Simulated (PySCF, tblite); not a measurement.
# NOF: changes of charge

Wanted: changes of charge for NOF (`O=NF`).

Programs: tblite 0.8.0 and PySCF 2.14.0, with routines of our own; each step states its level. All values are computed. Atoms count from 0.

## 1. The system as given

3 atoms, charge 0, multiplicity 1; geometry from: start built from the parent or by distance geometry.

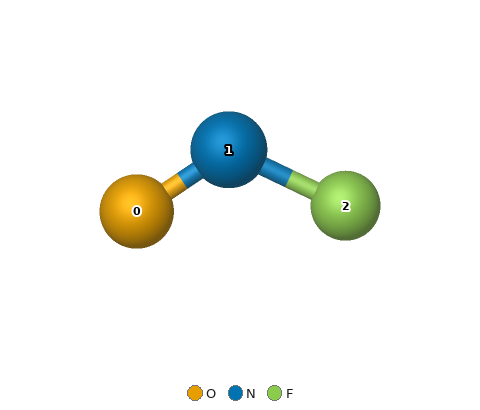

The starting geometry (oxygen amber, nitrogen blue, fluorine green).

## 2. Relaxing the molecule with GFN2-xTB

What the job is given:

```
{"job": {"kind": "relax", "xc": "GFN2-xTB", "basis": "xTB"}, "charge": 0, "multiplicity": 1}
O     -1.051500    -0.225200    -0.005300
N     -0.073200     0.412500    -0.023000
F      1.147700    -0.192300     0.003200
```

Started as:

```sh
$ OMP_NUM_THREADS=1 python redox_run.py task.json out
```

One launch serves the whole session: the jobs run in the order shown.

The log of the run:

```text
step      E/eV     max force
  0    -314.86915    3.405
  1    -315.05269    1.511
  2    -315.10277    0.384
  3    -315.10228    0.620
  4    -315.10424    0.022
  5    -315.10425    0.006
```

Hardware: 1 thread of Arm Neoverse V2, shared host.

Relaxation path:

| step | energy from step 0 (eV) | largest force (eV/Å) |
| --- | --- | --- |
| 0 | 0.0000 | 3.4051 |
| 1 | -0.1835 | 1.5109 |
| 2 | -0.2336 | 0.3838 |
| 3 | -0.2331 | 0.6201 |
| 4 | -0.2351 | 0.0224 |
| 5 | -0.2351 | 0.0060 |

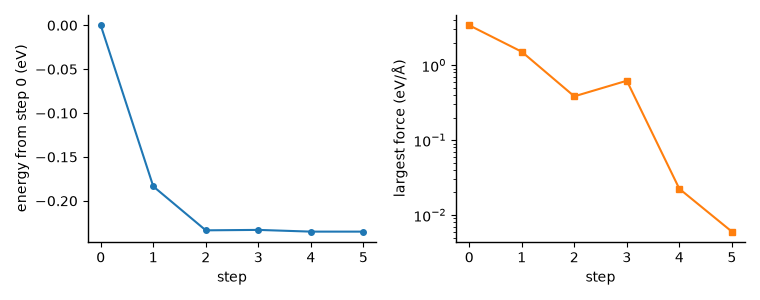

Energy and largest force along the relaxation.

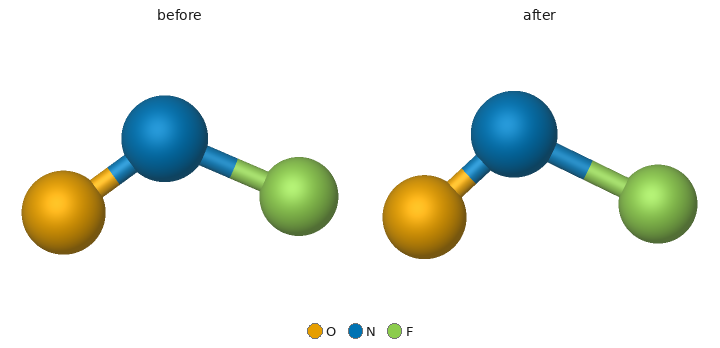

The geometry before (left) and after (right).

Distances of close pairs at the start and the end, largest changes first:

| bond | before (Å) | after (Å) | change (Å) |
| --- | --- | --- | --- |
| N1–F2 | 1.363 | 1.492 | +0.129 |
| O0–N1 | 1.168 | 1.139 | -0.029 |

The next job starts from the end point, and lists it.

## 3. Harmonic vibrations with GFN2-xTB

What the job is given:

```
{"job": {"kind": "ir", "xc": "GFN2-xTB", "basis": "xTB"}, "charge": 0, "multiplicity": 1}
O     -1.011046    -0.246094    -0.004386
N     -0.135453     0.481775    -0.025678
F      1.169461    -0.240756     0.004957
```

The log of the run:

```text
mode    cm-1     km/mol
  1     535.9    115.63
  2     753.2    184.12
  3    1847.9    304.85
ZPE 18.763  H(298)-E 29.449  G(298)-E -44.434 kJ/mol  S 247.80 J/(mol K)
```

Which atoms move in the most intense modes:

| cm⁻¹ | km/mol | atoms |
| --- | --- | --- |
| 536 | 115.6 | F2 59 %, O0 26 %, N1 15 % |
| 753 | 184.1 | N1 67 %, O0 20 %, F2 14 % |
| 1848 | 304.9 | N1 52 %, O0 47 % |

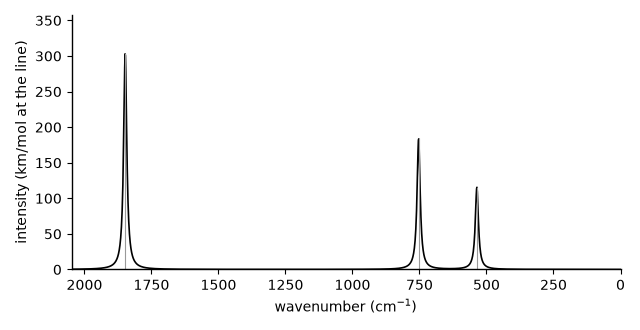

The infrared spectrum from these modes, unscaled. Lines are broadened to a width of 14 cm⁻¹ (Lorentzian).

## 4. Geometry optimisation at PBE0-D3(BJ)/ma-def2-SVP

What the job is given:

```
{"job": {"xc": "PBE0", "basis": "ma-def2-SVP", "d3": "d3bj", "grid": 1, "kind": "geom"}, "charge": 0, "multiplicity": 1}
O     -1.011046    -0.246094    -0.004386
N     -0.135453     0.481775    -0.025678
F      1.169461    -0.240756     0.004957
```

The log of the run:

```text
step   0  E = -229.31050673  max force = 0.019272
step   1  E = -229.31070573  max force = 0.005518
step   2  E = -229.31077504  max force = 0.001637
step   3  E = -229.31077739  max force = 0.000115
optimisation converged
```

Run time: 1.7 s. Hardware: 1 thread of Arm Neoverse V2, shared host.

Along the way:

| step | energy from step 0 (eV) | largest force component (eV/Å) |
| --- | --- | --- |
| 0 | 0.0000 | 0.9910 |
| 1 | -0.0054 | 0.2837 |
| 2 | -0.0073 | 0.0842 |
| 3 | -0.0074 | 0.0059 |

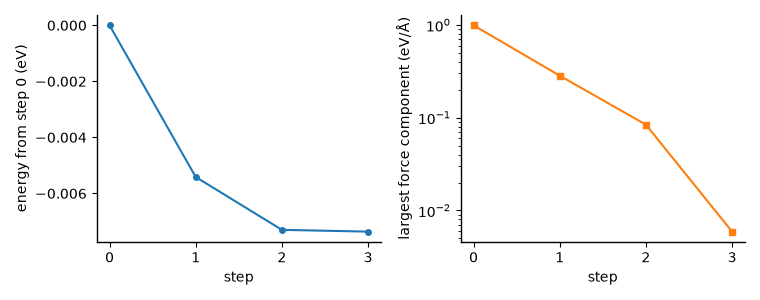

Energy and largest force along the relaxation.

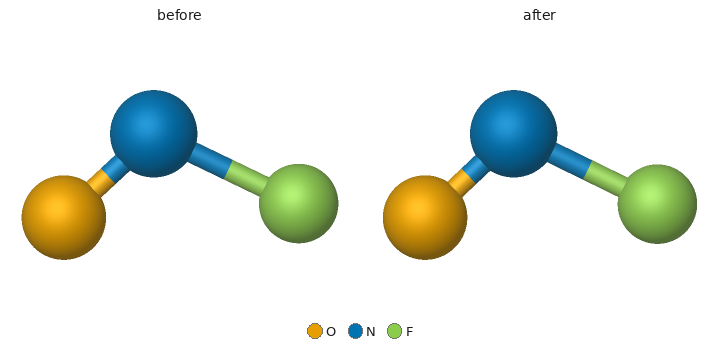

Before and after, at one scale.

Distances of close pairs at the start and the end, largest changes first:

| bond | before (Å) | after (Å) | change (Å) |
| --- | --- | --- | --- |
| O0–N1 | 1.139 | 1.130 | -0.009 |
| N1–F2 | 1.492 | 1.484 | -0.007 |

The end geometry stands in the next job.

| at the end point | value |
| --- | --- |
| point group (found at 0.08 Å tolerance) | Cs |
| rotational constants (GHz, main isotopes) | 97.767, 12.179, 10.830 |
| dipole moment (D) | 1.49 |

## 5. Harmonic vibrations (NOF): PBE0-D3(BJ)/ma-def2-SVP

What the job is given:

```
{"job": {"xc": "PBE0", "basis": "ma-def2-SVP", "d3": "d3bj", "grid": 2, "kind": "hessian"}, "charge": 0, "multiplicity": 1}
O     -0.999231    -0.245054    -0.003166
N     -0.135796     0.483613    -0.025043
F      1.157988    -0.243634     0.003102
```

The log of the run:

```text
coarse grid: 3240 points
cycle   1  E = -229.1406779557  dE =  4.779e-01  |g| = 8.360e-01  |ddm| = 2.034e+00
cycle   2  E = -228.6275985503  dE =  5.131e-01  |g| = 1.907e+00  |ddm| = 1.604e+00
cycle   3  E = -229.2673887646  dE = -6.398e-01  |g| = 2.450e-01  |ddm| = 1.120e+00
cycle   4  E = -229.2732193228  dE = -5.831e-03  |g| = 1.723e-01  |ddm| = 2.681e-01
cycle   5  E = -229.2785745783  dE = -5.355e-03  |g| = 1.461e-02  |ddm| = 1.038e-01
cycle   6  E = -229.2786092269  dE = -3.465e-05  |g| = 3.315e-03  |ddm| = 1.051e-02
cycle   7  E = -229.2786123450  dE = -3.118e-06  |g| = 5.580e-04  |ddm| = 4.032e-03
final grid: 33808 points
cycle   8  E = -229.3107532664  dE =  1.125e-05  |g| = 1.128e-02  |ddm| = 1.635e-02
cycle   9  E = -229.3106523541  dE =  1.009e-04  |g| = 2.628e-02  |ddm| = 2.149e-02
cycle  10  E = -229.3107747939  dE = -1.224e-04  |g| = 2.237e-03  |ddm| = 1.595e-02
cycle  11  E = -229.3107756701  dE = -8.761e-07  |g| = 1.897e-04  |ddm| = 1.432e-03
cycle  12  E = -229.3107756774  dE = -7.381e-09  |g| = 4.672e-05  |ddm| = 2.136e-04
cycle  13  E = -229.3107756779  dE = -4.731e-10  |g| = 9.859e-06  |ddm| = 4.328e-05
cycle  14  E = -229.3107756779  dE = -1.961e-11  |g| = 1.375e-06  |ddm| = 8.502e-06
converged SCF energy = -229.3107756779

mode    cm-1
  1     541.8
  2     813.7
  3    2024.7
ZPE 20.219  H(298)-E 30.843  G(298)-E -42.915 kJ/mol  S 247.39 J/(mol K)
```

Wall time 5.1 s (1 thread of Arm Neoverse V2, shared host); peak memory 0.61 GiB.

Zero-point energy 20.22 kJ/mol (xTB gave 18.76).

## 6. Single point (NOF): PBE0-D3(BJ)/ma-def2-TZVP

Geometry: PBE0-D3(BJ)/ma-def2-SVP.

What the job is given:

```
{"job": {"kind": "sp", "xc": "PBE0", "basis": "ma-def2-TZVP", "d3": "d3bj", "grid": 2}, "charge": 0, "multiplicity": 1}
O     -0.999231    -0.245054    -0.003166
N     -0.135796     0.483613    -0.025043
F      1.157988    -0.243634     0.003102
```

The log of the run:

```text
coarse grid: 3240 points
cycle   1  E = -229.4333184795  dE =  4.943e-01  |g| = 9.058e-01  |ddm| = 1.513e+00
cycle   2  E = -228.8116235479  dE =  6.217e-01  |g| = 2.163e+00  |ddm| = 1.230e+00
cycle   3  E = -229.5645653010  dE = -7.529e-01  |g| = 3.083e-01  |ddm| = 8.860e-01
cycle   4  E = -229.5750530778  dE = -1.049e-02  |g| = 1.967e-01  |ddm| = 2.320e-01
cycle   5  E = -229.5814451131  dE = -6.392e-03  |g| = 1.678e-02  |ddm| = 8.067e-02
cycle   6  E = -229.5814972180  dE = -5.210e-05  |g| = 2.534e-03  |ddm| = 8.664e-03
cycle   7  E = -229.5814990932  dE = -1.875e-06  |g| = 9.764e-04  |ddm| = 2.653e-03
final grid: 33808 points
cycle   8  E = -229.5833061417  dE =  1.512e-06  |g| = 1.196e-02  |ddm| = 1.727e-02
cycle   9  E = -229.5831898051  dE =  1.163e-04  |g| = 2.869e-02  |ddm| = 1.675e-02
cycle  10  E = -229.5833286559  dE = -1.389e-04  |g| = 2.044e-03  |ddm| = 1.263e-02
cycle  11  E = -229.5833293095  dE = -6.537e-07  |g| = 3.643e-04  |ddm| = 9.758e-04
cycle  12  E = -229.5833293321  dE = -2.254e-08  |g| = 6.262e-05  |ddm| = 2.041e-04
cycle  13  E = -229.5833293328  dE = -7.254e-10  |g| = 1.181e-05  |ddm| = 4.322e-05
converged SCF energy = -229.5833293328
```

Run time: 0.76 s. Hardware: 1 thread of Arm Neoverse V2, shared host.

## 7. Single point (NOF+ (doublet)): PBE0-D3(BJ)/ma-def2-TZVP

Geometry: PBE0-D3(BJ)/ma-def2-SVP, that of another charge or spin state.

What the job is given:

```
{"job": {"kind": "sp", "xc": "PBE0", "basis": "ma-def2-TZVP", "d3": "d3bj", "grid": 2}, "charge": 1, "multiplicity": 2}
O     -0.999231    -0.245054    -0.003166
N     -0.135796     0.483613    -0.025043
F      1.157988    -0.243634     0.003102
```

The log of the run:

```text
final grid: 33808 points
cycle   1  E = -229.0834135130  dE = -2.898e-02  |g| = 2.803e-01  |ddm| = 3.648e-01
cycle   2  E = -229.0646507852  dE =  1.876e-02  |g| = 3.659e-01  |ddm| = 2.461e-01
cycle   3  E = -229.1003548662  dE = -3.570e-02  |g| = 1.114e-01  |ddm| = 1.818e-01
cycle   4  E = -229.1051264286  dE = -4.772e-03  |g| = 7.741e-03  |ddm| = 5.490e-02
cycle   5  E = -229.1051573466  dE = -3.092e-05  |g| = 1.179e-02  |ddm| = 1.112e-02
cycle   6  E = -229.1052098781  dE = -5.253e-05  |g| = 3.985e-03  |ddm| = 6.362e-03
cycle   7  E = -229.1052231396  dE = -1.326e-05  |g| = 8.399e-04  |ddm| = 4.504e-03
cycle   8  E = -229.1052246605  dE = -1.521e-06  |g| = 3.685e-04  |ddm| = 1.644e-03
cycle   9  E = -229.1052251069  dE = -4.463e-07  |g| = 1.928e-04  |ddm| = 1.010e-03
cycle  10  E = -229.1052252046  dE = -9.772e-08  |g| = 7.426e-05  |ddm| = 4.872e-04
cycle  11  E = -229.1052252234  dE = -1.878e-08  |g| = 2.944e-05  |ddm| = 2.553e-04
cycle  12  E = -229.1052252250  dE = -1.605e-09  |g| = 1.238e-05  |ddm| = 7.252e-05
converged SCF energy = -229.1052252250
```

Wall time 1.7 s (1 thread of Arm Neoverse V2, shared host).

## 8. Geometry optimisation with GFN2-xTB

This step treats NOF+ (doublet), labelled `O=[N+]F` (the label fixes atoms and charge, not where charge and spin sit).

What the job is given:

```
{"job": {"kind": "relax", "xc": "GFN2-xTB", "basis": "xTB"}, "charge": 1, "multiplicity": 2}
O     -0.983000    -0.251200    -0.008400
N     -0.146500     0.492300    -0.048100
F      1.175400    -0.251200     0.006300
```

The log of the run:

```text
step      E/eV     max force
  0    -297.25908    5.590
  1    -297.26672   11.532
  2    -297.88358    2.382
  3    -297.99702    2.431
  4    -298.02742    0.592
  5    -298.03357    0.299
  6    -298.03458    0.037
  7    -298.03459    0.008
```

The steps of the relaxation:

| step | energy from step 0 (eV) | largest force (eV/Å) |
| --- | --- | --- |
| 0 | 0.0000 | 5.5904 |
| 1 | -0.0076 | 11.5318 |
| 2 | -0.6245 | 2.3816 |
| 3 | -0.7379 | 2.4305 |
| 4 | -0.7683 | 0.5921 |
| 5 | -0.7745 | 0.2994 |
| 6 | -0.7755 | 0.0371 |
| 7 | -0.7755 | 0.0078 |

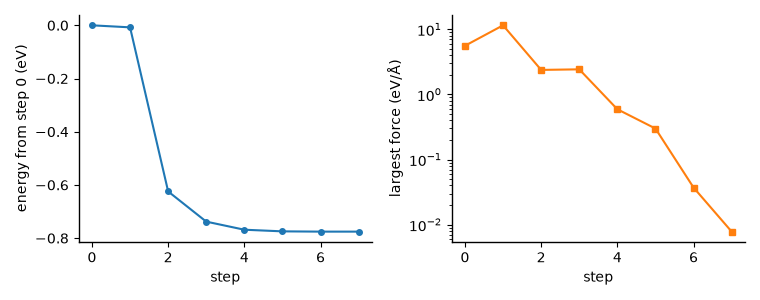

Energy and largest force along the relaxation.

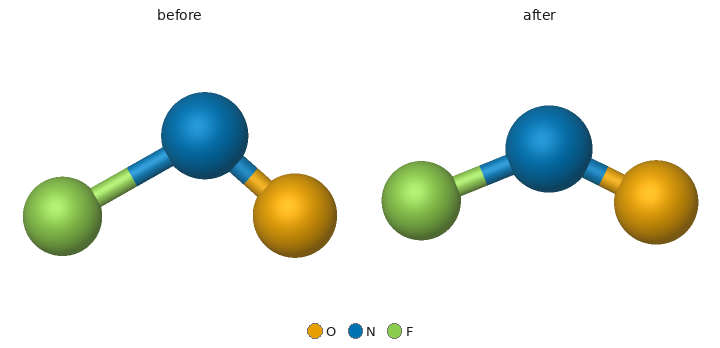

Before and after, at one scale.

Distances of close pairs at the start and the end, largest changes first:

| bond | before (Å) | after (Å) | change (Å) |
| --- | --- | --- | --- |
| N1–F2 | 1.518 | 1.279 | -0.238 |
| O0–N1 | 1.120 | 1.113 | -0.007 |

The end geometry stands in the next job.

## 9. Infrared spectrum with GFN2-xTB

What the job is given:

```
{"job": {"kind": "ir", "xc": "GFN2-xTB", "basis": "xTB"}, "charge": 1, "multiplicity": 2}
O     -1.043808    -0.176882    -0.013392
N     -0.048592     0.321174    -0.036960
F      1.138323    -0.154443     0.000138
```

The log of the run:

```text
mode    cm-1     km/mol
  1     622.9     25.91
  2     960.8    167.08
  3    1979.8    207.74
ZPE 21.314  H(298)-E 31.732  G(298)-E -42.418 kJ/mol  S 248.70 J/(mol K)
```

Which atoms move in the most intense modes:

| cm⁻¹ | km/mol | atoms |
| --- | --- | --- |
| 623 | 25.9 | N1 37 %, O0 36 %, F2 27 % |
| 961 | 167.1 | N1 47 %, F2 47 % |
| 1980 | 207.7 | N1 54 %, O0 46 % |

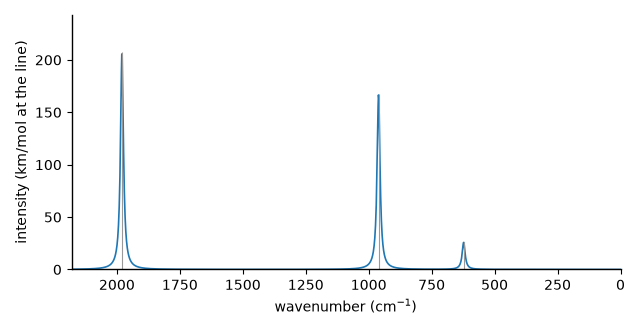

The infrared spectrum from these modes, unscaled. Lines are broadened to a width of 14 cm⁻¹ (Lorentzian).

## 10. Optimising the geometry at PBE0-D3(BJ)/ma-def2-SVP

This step treats NOF+ (doublet), labelled `O=[N+]F` (the label fixes atoms and charge, not where charge and spin sit).

What the job is given:

```
{"job": {"xc": "PBE0", "basis": "ma-def2-SVP", "d3": "d3bj", "grid": 1, "kind": "geom"}, "charge": 1, "multiplicity": 2}
O     -1.043808    -0.176882    -0.013392
N     -0.048592     0.321174    -0.036960
F      1.138323    -0.154443     0.000138
```

The log of the run:

```text
step   0  E = -228.84512368  max force = 0.016216
step   1  E = -228.84552428  max force = 0.003082
step   2  E = -228.84558723  max force = 0.000678
step   3  E = -228.84557912  max force = 0.001799
step   4  E = -228.84558333  max force = 0.000590
step   5  E = -228.84558344  max force = 0.000623
step   6  E = -228.84558423  max force = 0.000164
optimisation converged
```

Run time: 4 s. Hardware: 1 thread of Arm Neoverse V2, shared host.

Step by step:

| step | energy from step 0 (eV) | largest force component (eV/Å) |
| --- | --- | --- |
| 0 | 0.0000 | 0.8339 |
| 1 | -0.0109 | 0.1585 |
| 2 | -0.0126 | 0.0349 |
| 3 | -0.0124 | 0.0925 |
| 4 | -0.0125 | 0.0303 |
| 5 | -0.0125 | 0.0320 |
| 6 | -0.0125 | 0.0084 |

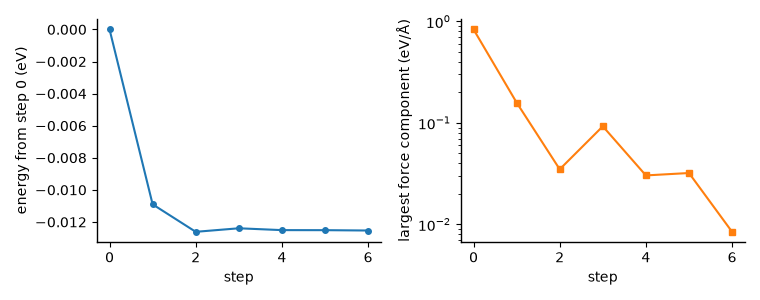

Energy and force, step by step.

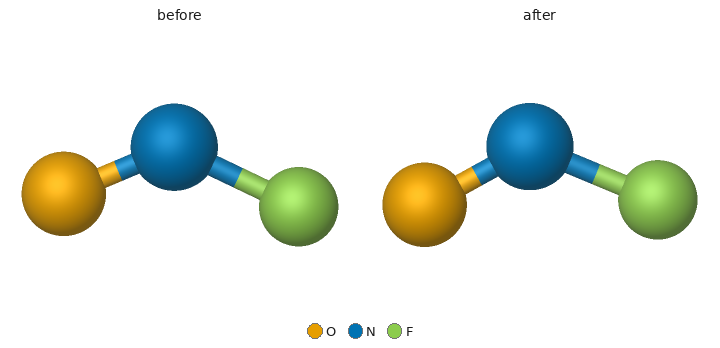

The geometry before (left) and after (right).

Close pairs (by a distance rule), those that changed most:

| bond | before (Å) | after (Å) | change (Å) |
| --- | --- | --- | --- |
| N1–F2 | 1.279 | 1.286 | +0.007 |
| O0–N1 | 1.113 | 1.116 | +0.003 |

The next job starts from the end point, and lists it.

| at the end point | value |
| --- | --- |
| point group (found at 0.08 Å tolerance) | Cs |
| rotational constants (GHz, main isotopes) | 189.0, 12.311, 11.559 |
| ⟨S²⟩ | 0.756 |

## 11. Harmonic vibrations (NOF+ (doublet), O=[N+]F): PBE0-D3(BJ)/ma-def2-SVP

What the job is given:

```
{"job": {"xc": "PBE0", "basis": "ma-def2-SVP", "d3": "d3bj", "grid": 2, "kind": "hessian"}, "charge": 1, "multiplicity": 2}
O     -1.015642    -0.259582     0.046649
N     -0.075797     0.336302    -0.036425
F      1.138954    -0.085491    -0.059558
```

The log of the run:

```text
coarse grid: 3240 points
cycle   1  E = -228.6070284601  dE =  1.307e+00  |g| = 6.927e-01  |ddm| = 1.573e+00
cycle   2  E = -228.0487832449  dE =  5.582e-01  |g| = 1.466e+00  |ddm| = 1.327e+00
cycle   3  E = -228.7788085759  dE = -7.300e-01  |g| = 3.009e-01  |ddm| = 9.461e-01
cycle   4  E = -228.8066112539  dE = -2.780e-02  |g| = 1.427e-01  |ddm| = 2.811e-01
cycle   5  E = -228.8135117831  dE = -6.901e-03  |g| = 2.614e-02  |ddm| = 9.740e-02
cycle   6  E = -228.8137469865  dE = -2.352e-04  |g| = 2.791e-03  |ddm| = 1.835e-02
cycle   7  E = -228.8137528980  dE = -5.912e-06  |g| = 8.498e-04  |ddm| = 4.445e-03
final grid: 33808 points
cycle   8  E = -228.8455166329  dE =  1.424e-05  |g| = 8.864e-03  |ddm| = 1.229e-02
cycle   9  E = -228.8453537437  dE =  1.629e-04  |g| = 2.314e-02  |ddm| = 1.844e-02
cycle  10  E = -228.8455444023  dE = -1.907e-04  |g| = 1.343e-03  |ddm| = 1.372e-02
cycle  11  E = -228.8455450317  dE = -6.294e-07  |g| = 2.598e-04  |ddm| = 9.237e-04
cycle  12  E = -228.8455451028  dE = -7.110e-08  |g| = 1.380e-04  |ddm| = 4.347e-04
cycle  13  E = -228.8455451321  dE = -2.925e-08  |g| = 4.748e-05  |ddm| = 3.837e-04
cycle  14  E = -228.8455451354  dE = -3.359e-09  |g| = 1.408e-05  |ddm| = 1.212e-04
cycle  15  E = -228.8455451361  dE = -7.080e-10  |g| = 7.156e-06  |ddm| = 5.295e-05
cycle  16  E = -228.8455451363  dE = -1.949e-10  |g| = 2.086e-06  |ddm| = 3.340e-05
cycle  17  E = -228.8455451363  dE = -1.086e-11  |g| = 9.872e-07  |ddm| = 7.857e-06
converged SCF energy = -228.8455451363

mode    cm-1
  1     657.9
  2     973.6
  3    2043.5
ZPE 21.981  H(298)-E 32.349  G(298)-E -41.850 kJ/mol  S 248.86 J/(mol K)
```

Wall time 9.5 s (1 thread of Arm Neoverse V2, shared host); peak memory 0.63 GiB.

Zero-point energy 21.98 kJ/mol (xTB gave 21.31).

## 12. Single point (NOF): PBE0-D3(BJ)/ma-def2-TZVP

Geometry: PBE0-D3(BJ)/ma-def2-SVP, that of another charge or spin state.

What the job is given:

```
{"job": {"kind": "sp", "xc": "PBE0", "basis": "ma-def2-TZVP", "d3": "d3bj", "grid": 2}, "charge": 0, "multiplicity": 1}
O     -1.015642    -0.259582     0.046649
N     -0.075797     0.336302    -0.036425
F      1.138954    -0.085491    -0.059558
```

The log of the run:

```text
coarse grid: 3240 points
cycle   1  E = -229.4411235532  dE =  7.803e-01  |g| = 7.905e-01  |ddm| = 1.693e+00
cycle   2  E = -229.1696077655  dE =  2.715e-01  |g| = 1.527e+00  |ddm| = 9.384e-01
cycle   3  E = -229.5351314540  dE = -3.655e-01  |g| = 2.240e-01  |ddm| = 6.849e-01
cycle   4  E = -229.5419978739  dE = -6.866e-03  |g| = 9.587e-02  |ddm| = 1.517e-01
cycle   5  E = -229.5434221423  dE = -1.424e-03  |g| = 9.471e-03  |ddm| = 4.855e-02
cycle   6  E = -229.5434347092  dE = -1.257e-05  |g| = 1.888e-03  |ddm| = 5.750e-03
cycle   7  E = -229.5434353720  dE = -6.628e-07  |g| = 5.203e-04  |ddm| = 1.647e-03
final grid: 33808 points
cycle   8  E = -229.5453104802  dE = -6.349e-06  |g| = 1.018e-02  |ddm| = 1.699e-02
cycle   9  E = -229.5452457031  dE =  6.478e-05  |g| = 2.203e-02  |ddm| = 1.409e-02
cycle  10  E = -229.5453265505  dE = -8.085e-05  |g| = 1.476e-03  |ddm| = 1.045e-02
cycle  11  E = -229.5453268750  dE = -3.245e-07  |g| = 2.965e-04  |ddm| = 7.136e-04
cycle  12  E = -229.5453268888  dE = -1.380e-08  |g| = 4.249e-05  |ddm| = 1.615e-04
cycle  13  E = -229.5453268891  dE = -2.962e-10  |g| = 1.062e-05  |ddm| = 3.210e-05
converged SCF energy = -229.5453268891
```

It took 0.73 s on 1 thread of Arm Neoverse V2, shared host.

(Part 1 of 3 ends here.)
